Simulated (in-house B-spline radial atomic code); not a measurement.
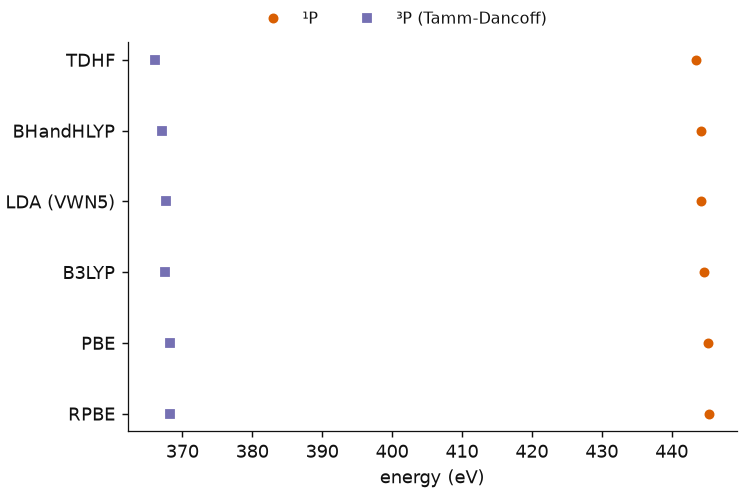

The closed-shell system Fm⁵⁴⁺, [Kr] 4d10. All runs are linear response, scalar-relativistic (spin-free X2C), without spin-orbit coupling, computed with an in-house B-spline radial code. The plot shows the lowest ¹P (full response) and ³P (Tamm-Dancoff) excitations, 4d→4f, by B3LYP, BHandHLYP, LDA (VWN5), PBE, RPBE and TDHF.

How do the methods compare?

Answer. The ¹P energy runs from 443.5 eV (TDHF) to 445.3 eV (RPBE), the ³P energy from 366.1 eV (TDHF) to 368.3 eV (RPBE). The gap between the two (full singlet less Tamm-Dancoff triplet) is smallest for LDA (VWN5) (76.6 eV) and largest for TDHF (77.4 eV). Spin-orbit splitting, absent here, is large and would split and mix these terms.

Cost: 6 timed runs behind this took 2.5 to 4 s of wall time each (median 3.2 s), on one thread of Arm Neoverse N1. The hosts were shared with other jobs, which can slow a run.
